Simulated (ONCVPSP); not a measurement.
**Pseudopotential generation for germanium: ONCV, PBE**

Do these settings give a usable potential? It is generated, then checked for transferability, scattering, ghosts and hardness.

Program: ONCVPSP 4.0.1.1 (patched build). Reference atom: PBE, scalar-relativistic, spherical and spin-unpolarised. All values are calculated.

## 1. Starting point

Typed settings, in words:

```
element                 : germanium (Ge, Z = 32)
type                    : optimised norm-conserving Vanderbilt (ONCV)
frozen core             : [Ne]
valence charge          : 22
reference configuration : 3s2 3p6 3d10 4s2 4p1 (charge +1)
partial waves           : 3s+4s: rc 0.90 bohr, ncon 4, nbas 9, qcut 11.6 1/bohr, 2 projectors; 3p+4p: rc 1.20 bohr, ncon 4, nbas 8, qcut 10.2 1/bohr, 2 projectors; 3d: rc 1.05 bohr, ncon 4, nbas 8, qcut 14.9 1/bohr, 2 projectors, debl 0.4 Ha
local potential         : polynomial inside 0.75 bohr (lpopt 3, dvloc0 0 Ha)
core correction         : Teter function, fcfact 5, rcfact 1.1
```

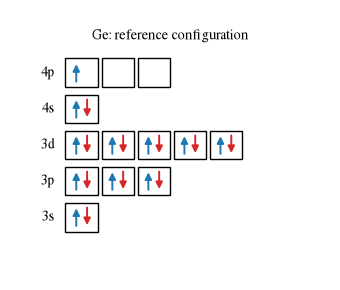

The outer shells as boxes. The arrows follow Hund's rule for the drawing; the calculation itself is spin-unpolarised.

An earlier all-electron run gives the scale for the radii.

All-electron outer shells of the reference configuration (PBE, scalar-relativistic, ld1.x):

| shell | level (eV) | outermost node (bohr) | outermost maximum (bohr) |
| --- | --- | --- | --- |
| 2s | -1380.83 | 0.06 | 0.18 |
| 2p | -1207.76 | – | 0.14 |
| 3s | -177.52 | 0.26 | 0.54 |
| 3p | -124.65 | 0.23 | 0.54 |
| 3d | -38.32 | – | 0.50 |
| 4s | -19.86 | 0.77 | 1.71 |
| 4p | -11.24 | 0.82 | 2.08 |

## 2. Generating the potential

Contents of Ge.dat:

```
# ATOM AND REFERENCE CONFIGURATION
# atsym  z   nc   nv     iexc    psfile
  Ge 32.00    3    5        4      upf
#
#   n    l    f
    1    0    2.00
    2    0    2.00
    2    1    6.00
    3    0    2.00
    3    1    6.00
    3    2   10.00
    4    0    2.00
    4    1    1.00
#
# PSEUDOPOTENTIAL AND OPTIMIZATION
# lmax
    2
#
#   l,   rc,      ep,       ncon, nbas, qcut
    0    0.90    0.00    4    9   11.60
    1    1.20    0.00    4    8   10.20
    2    1.05    0.00    4    8   14.90
#
# LOCAL POTENTIAL
# lloc, lpopt,  rc(5),   dvloc0
    4    3    0.75    0.00
#
# VANDERBILT-KLEINMAN-BYLANDER PROJECTORs
# l, nproj, debl
    0    2    3.30
    1    2    3.50
    2    2    0.40
#
# MODEL CORE CHARGE
# icmod, fcfact, rcfact
    3    5.00    1.10
#
# LOG DERIVATIVE ANALYSIS
# epsh1, epsh2, depsh
   -8.00    5.00    0.04
#
# OUTPUT GRID
# rlmax, drl
    6.00    0.01
#
# TEST CONFIGURATIONS
# ncnf
    4
# nvcnf
#   n    l    f
    5
    3    0    2.00
    3    1    6.00
    3    2   10.00
    4    0    2.00
    4    1    2.00
#
    5
    3    0    2.00
    3    1    6.00
    3    2   10.00
    4    0    2.00
    4    1    0.00
#
    5
    3    0    2.00
    3    1    6.00
    3    2   10.00
    4    0    1.00
    4    1    0.00
#
    5
    3    0    2.00
    3    1    6.00
    3    2   10.00
    4    0    0.00
    4    1    4.00
#
```

Started as:

```bash
$ oncvpsp.x < Ge.dat > Ge.out
```

Output in Ge.out (without the consistency checks and plot data):

```text
ONCVPSP  (Optimized Norm-Conservinng Vanderbilt PSeudopotential)
scalar-relativistic version 4.0.1.1, modified

#   n    l    f        energy (Ha)
    1    0    2.00    -4.0315060E+02
    2    0    2.00    -5.0744657E+01
    2    1    6.00    -4.4384326E+01
    3    0    2.00    -6.5236233E+00
    3    1    6.00    -4.5806997E+00
    3    2   10.00    -1.4081896E+00
    4    0    2.00    -7.2980429E-01
    4    1    1.00    -4.1315242E-01

Reference configufation results
  iterations    26
  all-electron total energy (Ha)   -2.09855959D+03

Begin loop to  construct optimized pseudo wave functions
and semi-local pseudopoentials for all angular momenta

Calculating optimized projector #   1

 for l=   0

    Fraction of norm inside rc  0.882009
    Optimizing pswf for qcut=  11.59 a_B^-1,  ecut=  67.17 Ha
    Residual kinetic energy error=  1.38D-04 Ha

    Energy error per electron        Cutoff
         Ha          eV             Ha
         0.01000     0.27211       45.50
         0.00100     0.02721       57.37
         0.00010     0.00272       79.27
         0.00001     0.00027      284.85

Calculating optimized projector #   2

 for l=   0

    Fraction of norm inside rc  0.041474
    Optimizing pswf for qcut=  11.59 a_B^-1,  ecut=  67.17 Ha
    Residual kinetic energy error=  5.66D-05 Ha

    Energy error per electron        Cutoff
         Ha          eV             Ha
         0.01000     0.27211       34.65
         0.00100     0.02721       51.95
         0.00010     0.00272       64.25
         0.00001     0.00027      131.36

Calculating optimized projector #   1

 for l=   1

    Fraction of norm inside rc  0.964749
    Optimizing pswf for qcut=  10.19 a_B^-1,  ecut=  51.96 Ha
    Residual kinetic energy error=  8.30D-05 Ha

    Energy error per electron        Cutoff
         Ha          eV             Ha
         0.01000     0.27211       37.82
         0.00100     0.02721       44.96
         0.00010     0.00272       52.36
         0.00001     0.00027      134.69

Calculating optimized projector #   2

 for l=   1

    Fraction of norm inside rc  0.046921
    Optimizing pswf for qcut=  10.19 a_B^-1,  ecut=  51.96 Ha
    Residual kinetic energy error=  2.59D-05 Ha

    Energy error per electron        Cutoff
         Ha          eV             Ha
         0.01000     0.27211       29.83
         0.00100     0.02721       40.00
         0.00010     0.00272       47.68
         0.00001     0.00027       64.34

WARNING wellstate: negative energy specified for n= 4 l=  2
WARNING scattering state with energy  0.25000000
WARNING will be used for the first projector

   Wellstate for l =  2  n =  4
     eigenvalue =   0.2500
     asymptotic potential =   0.7500
     half-point radius =  3.2992

Calculating optimized projector #   1

 for l=   2

    Fraction of norm inside rc  0.827456
    Optimizing pswf for qcut=  14.88 a_B^-1,  ecut= 110.73 Ha
    Residual kinetic energy error=  8.61D-06 Ha

    Energy error per electron        Cutoff
         Ha          eV             Ha
         0.01000     0.27211       79.03
         0.00100     0.02721       91.64
         0.00010     0.00272      100.73
         0.00001     0.00027      110.94

Calculating optimized projector #   2

 for l=   2

    Fraction of norm inside rc  0.043041
    Optimizing pswf for qcut=  14.88 a_B^-1,  ecut= 110.73 Ha
    Residual kinetic energy error=  2.73D-06 Ha

    Energy error per electron        Cutoff
         Ha          eV             Ha
         0.01000     0.27211       65.43
         0.00100     0.02721       82.51
         0.00010     0.00272       95.46
         0.00001     0.00027      105.69

Construct Vanderbilt / Kleinmman-Bylander projectors

B matrix Hermiticity error, ll=   0
   1   2    1.1046E-03

  Orthonormal projector coefficients  1.9224E+01  3.4702E+00

B matrix Hermiticity error, ll=   1
   1   2    5.3469E-04

  Orthonormal projector coefficients -1.9388E+01 -1.0744E+00

B matrix Hermiticity error, ll=   2
   1   2    2.0537E-04

  Orthonormal projector coefficients -1.5029E+01 -4.1729E+00

Model core correction analysis
  based on d2Exc/dn_idn_j

d2excae - all-electron derivatives

   -4.648276D-02   -4.351554D-02   -3.470768D-02   -2.965959D-03
   -1.609969D-03
   -4.351568D-02   -4.228562D-02   -3.430138D-02   -3.425770D-03
   -1.829528D-03
   -3.470798D-02   -3.430155D-02   -3.333795D-02   -6.423923D-03
   -3.450163D-03
   -2.965731D-03   -3.425425D-03   -6.423198D-03   -3.696172D-02
   -3.220701D-02
   -1.609905D-03   -1.829389D-03   -3.449508D-03   -3.220423D-02
   -3.488014D-02

d2excps - pseudofunction derivatives with no core correction

   -5.157445D-02   -4.381510D-02   -3.746505D-02   -3.778234D-03
   -1.841935D-03
   -4.381590D-02   -4.199583D-02   -3.745475D-02   -3.503372D-03
   -1.860482D-03
   -3.746566D-02   -3.745484D-02   -3.503871D-02   -6.472075D-03
   -3.557173D-03
   -3.777777D-03   -3.503027D-03   -6.471351D-03   -3.703507D-02
   -3.222286D-02
   -1.841926D-03   -1.860343D-03   -3.556521D-03   -3.222008D-02
   -3.488690D-02

rms 2nd derivative error    1.620504E-03

rmatch, rhocmatch    0.3134  108.7679

Teter function model core charge with specified parameters

d2excps - pseudofunction derivatives with core correction

   -4.418765D-02   -4.201012D-02   -3.723869D-02   -3.036648D-03
   -1.703045D-03
   -4.201015D-02   -4.134235D-02   -3.732330D-02   -3.322975D-03
   -1.810944D-03
   -3.723879D-02   -3.732338D-02   -3.497548D-02   -6.451033D-03
   -3.548418D-03
   -3.036416D-03   -3.322625D-03   -6.450311D-03   -3.696057D-02
   -3.220892D-02
   -1.702978D-03   -1.810803D-03   -3.547767D-03   -3.220614D-02
   -3.488310D-02

rms 2nd derivative error    1.334407E-03

Pseudoatom total energy -287.951574

Diagnostic tests using Vanderbilt-Kleinman-Bylander pseudopotentials
  1 or more projectors used as specified by nproj input data

   l    rcore       rmatch      e in        delta e   norm test  slope test

   0   0.9034803   0.9309119  -6.5236233  -0.0000011   1.0002949   1.0003029
   0   0.9034803   0.9309119  -0.7298043   0.0000308   1.0001264   1.0001046

   1   1.2039869   1.2405425  -4.5806997  -0.0000961   1.0009771   1.0009531
   1   1.2039869   1.2405425  -0.4131524   0.0000106   1.0000365   1.0000360

   2   1.0555193   1.0875672  -1.4081896  -0.0000176   1.0002103   1.0002363
   2   1.0555193   1.0875672   0.2500000  -0.0000007   1.0003954   1.0003954

 Testing for bound ghosts
   n   l    E NL Schr. Eq   E Basis Diag.   E Cutoff

   1   0       -6.523624       -6.523601    428.43
   2   0       -0.729773       -0.381878    428.43

   2   1       -4.580796       -4.580794    210.18
   3   1       -0.413142       -0.260450    210.18

   3   2       -1.408207       -1.406713    309.62

 Testing for highly-localized positive-energy ghosts
       l    <radius>/rc     E Basis Diag.   E Cutoff

Test configuration 0

   n   l     f        eae           eps        diff
   1   0  2.0000 -403.15060002
   2   0  2.0000  -50.74465659
   2   1  6.0000  -44.38432619
   3   0  2.0000   -6.52362329   -6.52362442   -1.13D-06
   3   1  6.0000   -4.58069972   -4.58079583   -9.61D-05
   3   2 10.0000   -1.40818962   -1.40820725   -1.76D-05
   4   0  2.0000   -0.72980429   -0.72977349    3.08D-05
   4   1  1.0000   -0.41315242   -0.41314182    1.06D-05

    Total energies and differences
      AE_ref= -2.09855959D+03  AE_tst= -2.09855959D+03  dif=  0.00D+00
      PS_ref= -2.87951574D+02  PS_tst= -2.87951574D+02  dif= -1.63D-11
      PSP excitation error=  1.63D-11

Test configuration 1

   n   l     f        eae           eps        diff
   1   0  2.0000 -402.81570560
   2   0  2.0000  -50.41248757
   2   1  6.0000  -44.05181077
   3   0  2.0000   -6.19192659   -6.19199140   -6.48D-05
   3   1  6.0000   -4.24897334   -4.24914061   -1.67D-04
   3   2 10.0000   -1.07715362   -1.07716024   -6.62D-06
   4   0  2.0000   -0.43112376   -0.43110620    1.76D-05
   4   1  2.0000   -0.14315416   -0.14315430   -1.33D-07

    Total energies and differences
      AE_ref= -2.09855959D+03  AE_tst= -2.09883316D+03  dif= -2.74D-01
      PS_ref= -2.87951574D+02  PS_tst= -2.88225176D+02  dif= -2.74D-01
      PSP excitation error=  3.25D-05

Test configuration 2

   n   l     f        eae           eps        diff
   1   0  2.0000 -403.55957955
   2   0  2.0000  -51.14734444
   2   1  6.0000  -44.78776752
   3   0  2.0000   -6.92516083   -6.92518539   -2.46D-05
   3   1  6.0000   -4.98220147   -4.98224685   -4.54D-05
   3   2 10.0000   -1.80786425   -1.80798474   -1.20D-04
   4   0  2.0000   -1.07491036   -1.07486129    4.91D-05

    Total energies and differences
      AE_ref= -2.09855959D+03  AE_tst= -2.09799220D+03  dif=  5.67D-01
      PS_ref= -2.87951574D+02  PS_tst= -2.87384133D+02  dif=  5.67D-01
      PSP excitation error= -5.76D-05

Test configuration 3

   n   l     f        eae           eps        diff
   1   0  2.0000 -404.08879965
   2   0  2.0000  -51.66384468
   2   1  6.0000  -45.30535013
   3   0  2.0000   -7.44173834   -7.44253937   -8.01D-04
   3   1  6.0000   -5.49827965   -5.49869327   -4.14D-04
   3   2 10.0000   -2.31871468   -2.31937634   -6.62D-04
   4   0  1.0000   -1.48670540   -1.48667901    2.64D-05

    Total energies and differences
      AE_ref= -2.09855959D+03  AE_tst= -2.09671363D+03  dif=  1.85D+00
      PS_ref= -2.87951574D+02  PS_tst= -2.86105463D+02  dif=  1.85D+00
      PSP excitation error= -1.58D-04

Test configuration 4

   n   l     f        eae           eps        diff
   1   0  2.0000 -402.94436209
   2   0  2.0000  -50.53585228
   2   1  6.0000  -44.17516320
   3   0  2.0000   -6.31937555   -6.32030558   -9.30D-04
   3   1  6.0000   -4.37602391   -4.37670541   -6.82D-04
   3   2 10.0000   -1.20052774   -1.20102586   -4.98D-04
   4   1  4.0000   -0.19132028   -0.19131495    5.33D-06

    Total energies and differences
      AE_ref= -2.09855959D+03  AE_tst= -2.09823798D+03  dif=  3.22D-01
      PS_ref= -2.87951574D+02  PS_tst= -2.87629958D+02  dif=  3.22D-01
      PSP excitation error= -5.56D-06
```

It took 5.9 s on 1 thread of Neoverse-N1, shared host.

The projector energies used in the d channel were -1.408, 0.250 Ha; the program set a typed value aside.

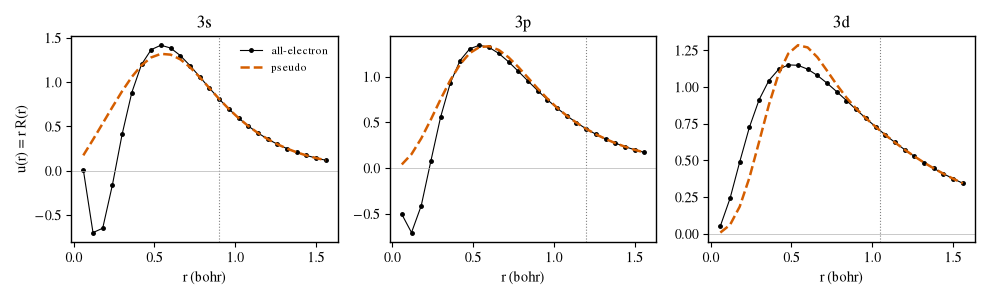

Bound waves of the atom and their pseudo partners (3s, 3p, 3d), with the matching radii dotted. The curves join 26 sampled radii, too few to resolve the innermost nodes.

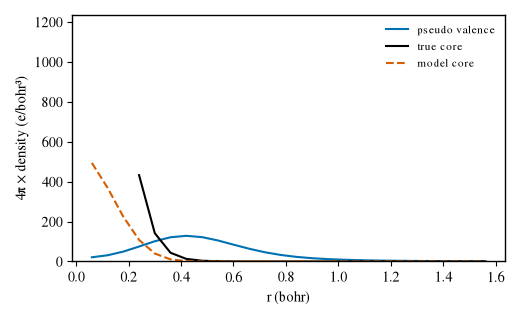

Valence density, true core and model core. The true core is left out near the nucleus, where the program caps it.

## 3. The configuration tests of the same run

Excitation and ionisation energies from 3s2 3p6 3d10 4s2 4p1, with the error of the potential.

```tsv
valence configuration	charge	ΔE all-electron (eV)	error AE − PS (meV)
3s2 3p6 3d10 4s2 4p2	0	-7.444	+0.9
3s2 3p6 3d10 4s2 4p0	+2	15.439	-1.6
3s2 3p6 3d10 4s1 4p0	+3	50.231	-4.3
3s2 3p6 3d10 4s0 4p4	0	8.751	-0.2
```

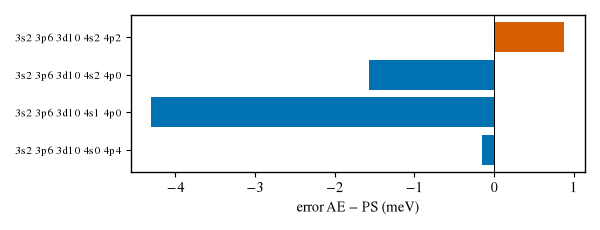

Error of the potential in each test configuration.

## 4. Does it scatter like the atom?

Taken from the files of the generation run. The phase is arctan(r·R′/R) of the radial function R, unwrapped, with energies in Ha. A pole is an energy at which the radial function vanishes at the test radius. The pseudo phase is shifted by a multiple of π to meet the all-electron one at the reference energy. Levels narrower than the energy grid can be missing from the poles. The last column is the largest difference on the grid between −0.5 and +0.5 Ha.

| channel | radius (bohr) | reference (Ha) | poles AE | poles PS | window around the reference with phases within 0.05 rad (Ha) | largest difference near zero (rad) |
| --- | --- | --- | --- | --- | --- | --- |
| s | 0.91 | -0.73 | -4.23 | -4.23 | the whole range | 0.000 |
| p | 1.22 | -0.41 | -4.11 | -4.11 | below 1.6 | 0.002 |
| d | 1.07 | -1.41 | -0.21 | -0.21 | the whole range | 0.000 |

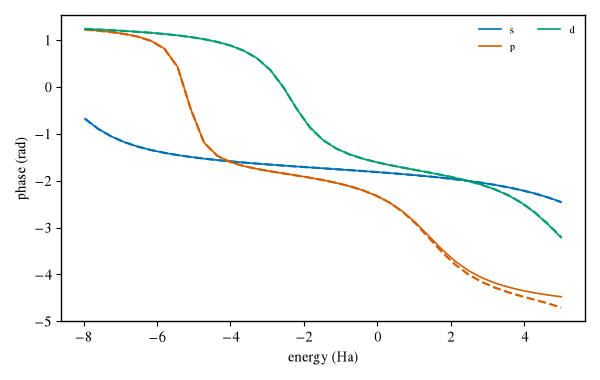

All-electron (solid) and pseudo (dashed) phases against energy.

## 5. Plane-wave cutoff and ghosts

From the same output: the cutoffs (Ha) at which the residual kinetic energy of the hardest occupied pseudo-wave falls to 1 and 0.1 mHa per electron are 92 Ha and 101 Ha.

The program's own ghost test: no bound ghost flagged; no localised positive-energy state flagged.

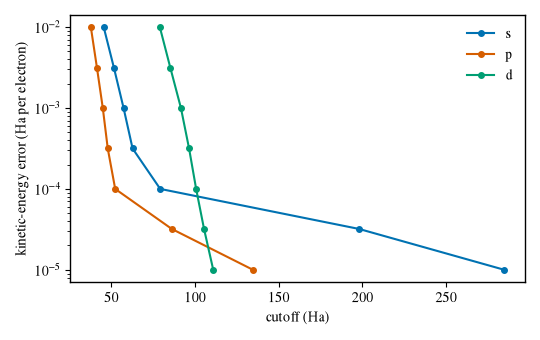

Convergence profile of the first projector's wave in each channel.

## 6. Outcome

```
                                                quantity                               value
  cutoffs for 1 and 0.1 mHa per electron, occupied waves                    92 Ha and 101 Ha
                                            bound ghosts                          none found
                                          GHOST(+) flags                  none at low energy
                            largest test error (AE − PS)  -4.3 meV, for 3s2 3p6 3d10 4s1 4p0
largest phase difference near zero energy, channels read                           0.002 rad
 rms error of d²Exc/dn², without and with the model core                   1.62 and 1.33 mHa
                 projector energies reset by the program                 d: -1.408, 0.250 Ha
```

In words: The worst unpolarised test, 3s2 3p6 3d10 4s1 4p0, is off by 4.3 meV on 50.2 eV; by total energies transferability rates as very good. The potential is very hard: the looser tolerance needs 92 Ha. At the looser tolerance the 3d wave is the slowest; 3s needs 57 Ha. No bound ghost shows below the valence levels. Near zero energy the phases of the channels with partial waves agree within 0.002 rad.
